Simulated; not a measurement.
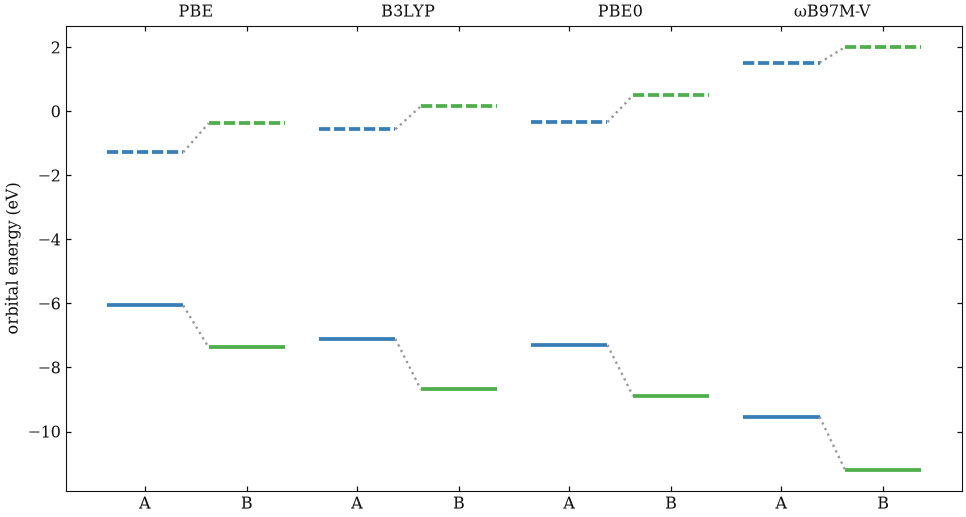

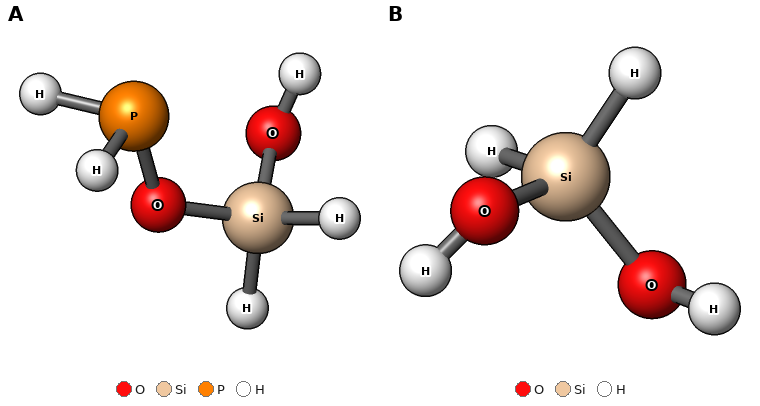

One change: A, SiPH₅O₂ (SMILES O[SiH2]OP), becomes B, SiH₄O₂ (SMILES O[SiH2]O). PH₂ on O is replaced by H. HOMO (solid) and LUMO (dashed) computed in def2-TZVPP at PBE0-D4/def2-TZVP geometries, both minima by their frequencies, gas phase. Empty levels above zero depend strongly on the basis.

**What does the change do to HOMO and LUMO?**

PBE: the HOMO falls by 1.31 eV, the LUMO rises by 0.91 eV, and the separation goes from 4.78 to 7.01 eV. B3LYP: the HOMO falls by 1.58 eV, the LUMO rises by 0.72 eV, and the separation goes from 6.54 to 8.85 eV. PBE0: the HOMO falls by 1.59 eV, the LUMO rises by 0.84 eV, and the separation goes from 6.96 to 9.39 eV. ωB97M-V: the HOMO falls by 1.66 eV, the LUMO rises by 0.49 eV, and the separation goes from 11.06 to 13.21 eV.

**Do the functionals agree on the effect?**

They agree on the direction for both levels; the HOMO shift lies between −1.66 and −1.31 eV and the LUMO shift between 0.49 and 0.91 eV, while the separations themselves differ by up to 6.3 eV between functionals.

Caveats: one conformer of each flexible molecule.
